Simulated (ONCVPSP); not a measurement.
# Pseudopotential generation for Mg: ONCV, PBEsol

Do these settings give a usable potential? It is generated, then checked for transferability, scattering, ghosts and hardness.

The numbers are computed with ONCVPSP 4.0.1 (PBEsol, scalar-relativistic, spin-unpolarised reference atom).

**1. The atom and the settings**

The settings as typed:

```json
{
  "element": "magnesium (Mg, Z = 12)",
  "type": "optimised norm-conserving Vanderbilt (ONCV)",
  "frozen core": "[He]",
  "valence charge": "10",
  "reference configuration": "2s2 2p6 3s1.5 (charge +0.5)",
  "partial waves": "2s+3s: rc 1.45 bohr, ncon 4, nbas 8, qcut 7.4 1/bohr, 2 projectors; 2p: rc 0.65 bohr, ncon 4, nbas 8, qcut 21.2 1/bohr, 2 projectors, debl 2.4 Ha; d scattering state at 0.29 Ha: rc 1.55 bohr, ncon 4, nbas 8, qcut 6.7 1/bohr, 1 projector",
  "local potential": "polynomial inside 0.45 bohr (lpopt 3, dvloc0 2 Ha)",
  "core correction": "not asked for"
}
```

The nodes and maxima of the atom's own shells, from an earlier all-electron run, set the scale for the radii.

All-electron outer shells of the reference configuration (PBEsol, scalar-relativistic, ld1.x):

```json
{"shell": "1s", "level (eV)": "-1260.95", "outermost node (bohr)": "–", "outermost maximum (bohr)": "0.09"}
{"shell": "2s", "level (eV)": "-83.85", "outermost node (bohr)": "0.18", "outermost maximum (bohr)": "0.55"}
{"shell": "2p", "level (eV)": "-50.81", "outermost node (bohr)": "–", "outermost maximum (bohr)": "0.48"}
{"shell": "3s", "level (eV)": "-7.88", "outermost node (bohr)": "0.90", "outermost maximum (bohr)": "2.47"}
{"shell": "3p", "level (eV)": "-4.02", "outermost node (bohr)": "0.95", "outermost maximum (bohr)": "3.17"}
```

**2. Generating the potential**

The input, Mg.dat:

```
# ATOM AND REFERENCE CONFIGURATION
# atsym  z   nc   nv     iexc    psfile
  Mg 12.00    1    3  -116133      upf
#
#   n    l    f
    1    0    2.00
    2    0    2.00
    2    1    6.00
    3    0    1.50
#
# PSEUDOPOTENTIAL AND OPTIMIZATION
# lmax
    2
#
#   l,   rc,      ep,       ncon, nbas, qcut
    0    1.45    0.00    4    8    7.40
    1    0.65    0.00    4    8   21.20
    2    1.55    0.29    4    8    6.70
#
# LOCAL POTENTIAL
# lloc, lpopt,  rc(5),   dvloc0
    4    3    0.45    2.00
#
# VANDERBILT-KLEINMAN-BYLANDER PROJECTORs
# l, nproj, debl
    0    2    2.40
    1    2    2.40
    2    1    1.10
#
# MODEL CORE CHARGE
# icmod, fcfact, rcfact
    0    0.00    0.00
#
# LOG DERIVATIVE ANALYSIS
# epsh1, epsh2, depsh
   -5.00    5.00    0.04
#
# OUTPUT GRID
# rlmax, drl
    6.00    0.01
#
# TEST CONFIGURATIONS
# ncnf
    4
# nvcnf
#   n    l    f
    3
    2    0    2.00
    2    1    6.00
    3    0    2.00
#
    3
    2    0    2.00
    2    1    6.00
    3    0    1.00
#
    3
    2    0    2.00
    2    1    6.00
    3    0    0.00
#
    4
    2    0    2.00
    2    1    6.00
    3    0    0.00
    3    1    1.00
#
```

Command:

```bash
oncvpsp.x < Mg.dat > Mg.out
```

What the program wrote to Mg.out (without the consistency checks and plot data):

```text
ONCVPSP  (Optimized Norm-Conservinng Vanderbilt PSeudopotential)
scalar-relativistic version 4.0.1

#   n    l    f        energy (Ha)
    1    0    2.00    -4.6339210E+01
    2    0    2.00    -3.0815096E+00
    2    1    6.00    -1.8670656E+00
    3    0    1.50    -2.8971252E-01

Reference configufation results
  iterations    24
  all-electron total energy (Ha)   -1.99725374D+02

Begin loop to  construct optimized pseudo wave functions
and semi-local pseudopoentials for all angular momenta

Calculating optimized projector #   1

 for l=   0

    Fraction of norm inside rc  0.976148
    Optimizing pswf for qcut=   7.41 a_B^-1,  ecut=  27.48 Ha
    Residual kinetic energy error=  7.70D-06 Ha

    Energy error per electron        Cutoff
         Ha          eV             Ha
         0.01000     0.27211       15.16
         0.00100     0.02721       19.68
         0.00010     0.00272       23.56
         0.00001     0.00027       27.27

Calculating optimized projector #   2

 for l=   0

    Fraction of norm inside rc  0.058605
    Optimizing pswf for qcut=   7.41 a_B^-1,  ecut=  27.48 Ha
    Residual kinetic energy error=  7.53D-07 Ha

    Energy error per electron        Cutoff
         Ha          eV             Ha
         0.01000     0.27211        9.81
         0.00100     0.02721       15.05
         0.00010     0.00272       19.53
         0.00001     0.00027       23.48

   Wellstate for l =  1  n =  3
     eigenvalue =   0.5329
     asymptotic potential =   1.0329
     half-point radius =  2.1042

Calculating optimized projector #   1

 for l=   1

    Fraction of norm inside rc  0.538715
    Optimizing pswf for qcut=  21.20 a_B^-1,  ecut= 224.74 Ha
    Residual kinetic energy error=  1.60D-06 Ha

    Energy error per electron        Cutoff
         Ha          eV             Ha
         0.01000     0.27211      124.40
         0.00100     0.02721      158.67
         0.00010     0.00272      186.11
         0.00001     0.00027      207.21

Calculating optimized projector #   2

 for l=   1

    Fraction of norm inside rc  0.057935
    Optimizing pswf for qcut=  21.20 a_B^-1,  ecut= 224.74 Ha
    Residual kinetic energy error=  4.04D-07 Ha

    Energy error per electron        Cutoff
         Ha          eV             Ha
         0.01000     0.27211       95.05
         0.00100     0.02721      136.55
         0.00010     0.00272      169.89
         0.00001     0.00027      195.65

   Wellstate for l =  2  n =  3
     eigenvalue =   0.2900
     asymptotic potential =   0.7900
     half-point radius =  3.9979

Calculating optimized projector #   1

 for l=   2

    Fraction of norm inside rc  0.063648
    Optimizing pswf for qcut=   6.70 a_B^-1,  ecut=  22.44 Ha
    Residual kinetic energy error=  1.58D-05 Ha

    Energy error per electron        Cutoff
         Ha          eV             Ha
         0.01000     0.27211        5.65
         0.00100     0.02721       12.17
         0.00010     0.00272       17.94
         0.00001     0.00027       25.84

Construct Vanderbilt / Kleinmman-Bylander projectors

B matrix Hermiticity error, ll=   0
   1   2    1.6136E-04

  Orthonormal projector coefficients  1.1843E+01  1.1266E+00

B matrix Hermiticity error, ll=   1
   1   2    2.3232E-04

  Orthonormal projector coefficients -1.7763E+01 -3.0952E+00

Pseudoatom total energy  -63.252812

Diagnostic tests using Vanderbilt-Kleinman-Bylander pseudopotentials
  1 or more projectors used as specified by nproj input data

   l    rcore       rmatch      e in        delta e   norm test  slope test

   0   1.4576627   1.5019205  -3.0815096   0.0000047   1.0001236   1.0001045
   0   1.4576627   1.5019205  -0.2897125   0.0000018   1.0000184   1.0000135

   1   0.6500244   0.6697605  -1.8670656  -0.0000918   1.0001246   1.0001616
   1   0.6500244   0.6697605   0.5329344  -0.0000803   1.0003179   1.0003179

   2   1.5568072   1.6040752   0.2900000   0.0000107   1.0000018   1.0000018

 Testing for bound ghosts
   n   l    E NL Schr. Eq   E Basis Diag.   E Cutoff

   1   0       -3.081505       -3.081451    124.40
   2   0       -0.289711       -0.196583    124.40

   2   1       -1.867157       -1.820548    713.84

 Testing for highly-localized positive-energy ghosts
       l    <radius>/rc     E Basis Diag.   E Cutoff

       2        0.569715        3.788392    105.27  WARNING - GHOST(+)

Test configuration 0

   n   l     f        eae           eps        diff
   1   0  2.0000  -46.33920990
   2   0  2.0000   -3.08150963   -3.08150495    4.68D-06
   2   1  6.0000   -1.86706563   -1.86715747   -9.18D-05
   3   0  1.5000   -0.28971252   -0.28971070    1.81D-06

    Total energies and differences
      AE_ref= -1.99725374D+02  AE_tst= -1.99725374D+02  dif=  0.00D+00
      PS_ref= -6.32528115D+01  PS_tst= -6.32528115D+01  dif= -3.55D-14
      PSP excitation error=  3.55D-14

Test configuration 1

   n   l     f        eae           eps        diff
   1   0  2.0000  -46.18073371
   2   0  2.0000   -2.92500224   -2.92493455    6.77D-05
   2   1  6.0000   -1.71072028   -1.71074546   -2.52D-05
   3   0  2.0000   -0.17196491   -0.17196243    2.48D-06

    Total energies and differences
      AE_ref= -1.99725374D+02  AE_tst= -1.99840359D+02  dif= -1.15D-01
      PS_ref= -6.32528115D+01  PS_tst= -6.33677982D+01  dif= -1.15D-01
      PSP excitation error=  1.61D-06

Test configuration 2

   n   l     f        eae           eps        diff
   1   0  2.0000  -46.51888254
   2   0  2.0000   -3.25805783   -3.25815700   -9.92D-05
   2   1  6.0000   -2.04336711   -2.04356954   -2.02D-04
   3   0  1.0000   -0.41564434   -0.41564644   -2.10D-06

    Total energies and differences
      AE_ref= -1.99725374D+02  AE_tst= -1.99549283D+02  dif=  1.76D-01
      PS_ref= -6.32528115D+01  PS_tst= -6.30767163D+01  dif=  1.76D-01
      PSP excitation error= -3.77D-06

Test configuration 3

   n   l     f        eae           eps        diff
   1   0  2.0000  -46.93298535
   2   0  2.0000   -3.66231457   -3.66276036   -4.46D-04
   2   1  6.0000   -2.44663152   -2.44724856   -6.17D-04

    Total energies and differences
      AE_ref= -1.99725374D+02  AE_tst= -1.99004798D+02  dif=  7.21D-01
      PS_ref= -6.32528115D+01  PS_tst= -6.25322113D+01  dif=  7.21D-01
      PSP excitation error= -2.46D-05

Test configuration 4

   n   l     f        eae           eps        diff
   1   0  2.0000  -46.58716698
   2   0  2.0000   -3.32562643   -3.32585961   -2.33D-04
   2   1  6.0000   -2.11012964   -2.11080013   -6.70D-04
   3   1  1.0000   -0.28462219   -0.28463567   -1.35D-05

    Total energies and differences
      AE_ref= -1.99725374D+02  AE_tst= -1.99390908D+02  dif=  3.34D-01
      PS_ref= -6.32528115D+01  PS_tst= -6.29183468D+01  dif=  3.34D-01
      PSP excitation error=  1.60D-06
```

Wall time 3.1 s (1 thread of Intel Xeon Platinum 8488C, shared host).

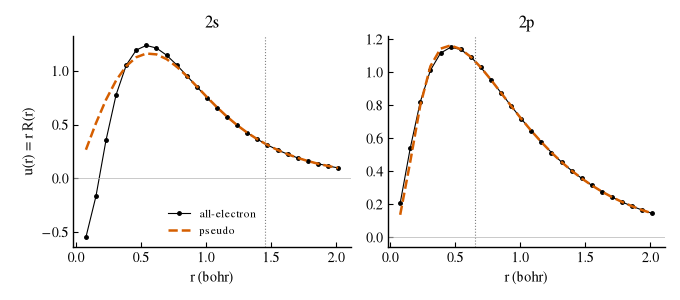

Bound waves of the atom and their pseudo partners (2s, 2p), with the matching radii dotted. The curves join 26 sampled radii.

**3. Transferability, from the output's test configurations**

Excitation and ionisation energies from 2s2 2p6 3s1.5, with the error of the potential.

| valence configuration | charge | ΔE all-electron (eV) | error AE − PS (meV) |
| --- | --- | --- | --- |
| 2s2 2p6 3s2 | 0 | -3.129 | 0.0 |
| 2s2 2p6 3s1 | +1 | 4.792 | -0.1 |
| 2s2 2p6 3s0 | +2 | 19.608 | -0.7 |
| 2s2 2p6 3s0 3p1 | +1 | 9.101 | 0.0 |

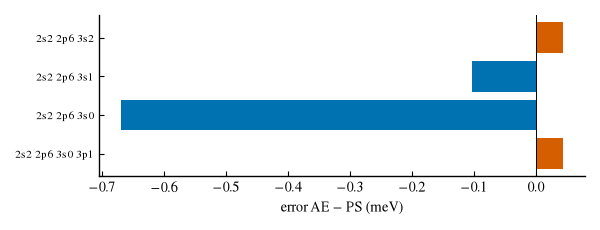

Error of the potential in each test configuration.

**4. Scattering by logarithmic derivatives**

Taken from the files of the generation run. The phase is arctan(r·R′/R) of the radial function R, unwrapped, with energies in Ha. A pole is an energy at which the radial function vanishes at the test radius. The pseudo phase is shifted by a multiple of π to meet the all-electron one at the reference energy. Levels narrower than the energy grid can be missing from the poles. The last column is the largest difference on the grid between −0.5 and +0.5 Ha.

| channel | radius (bohr) | reference (Ha) | poles AE | poles PS | window around the reference with phases within 0.05 rad (Ha) | largest difference near zero (rad) |
| --- | --- | --- | --- | --- | --- | --- |
| s | 1.48 | -0.29 | -2.87 | -2.87 | the whole range | 0.000 |
| p | 0.66 | -1.87 | 4.44 | 4.44 | the whole range | 0.000 |
| d | 1.58 | 0.29 | 3.62 | 3.44, 4.41 | below 3.6 | 0.000 |

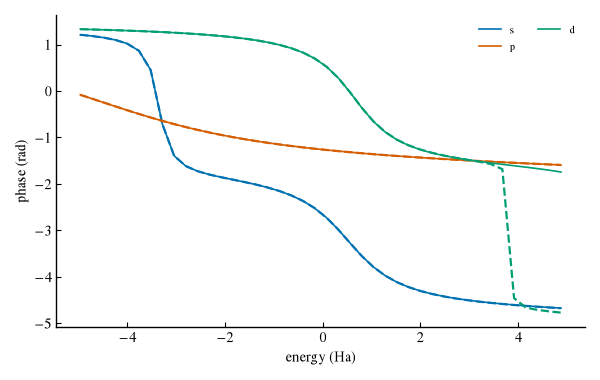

Phases by channel: all-electron solid, pseudo dashed.

**5. Convergence and ghost test**

From the same output: the cutoffs (Ha) at which the residual kinetic energy of the hardest occupied pseudo-wave falls to 1 and 0.1 mHa per electron are 159 Ha and 186 Ha.

The program's own ghost test: no bound ghost flagged; GHOST(+) flagged for d at 103.1 eV.

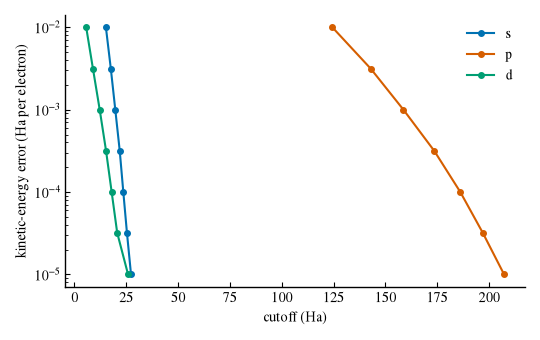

Convergence profile of the first projector's wave in each channel.

**6. Results**

| quantity | value |
| --- | --- |
| cutoffs for 1 and 0.1 mHa per electron, occupied waves | 159 Ha and 186 Ha |
| bound ghosts | none found |
| GHOST(+) flags | d at 103 eV |
| largest test error (AE − PS) | -0.7 meV, for 2s2 2p6 3s0 |
| largest phase difference near zero energy, channels read | 0.000 rad |

In words: The worst unpolarised test, 2s2 2p6 3s0, is off by 0.7 meV on 19.6 eV; by total energies transferability rates as very good. By its cutoff, 159 Ha for the looser tolerance, it is very hard. At the looser tolerance the 2p wave is the slowest; 2s needs 20 Ha. It is free of bound ghosts as far as tested. Near zero energy the phases of the channels with partial waves agree within 0.001 rad. The program also flags highly localised states, GHOST(+) (d). These are tests on the free atom; a crystal test is still owed.
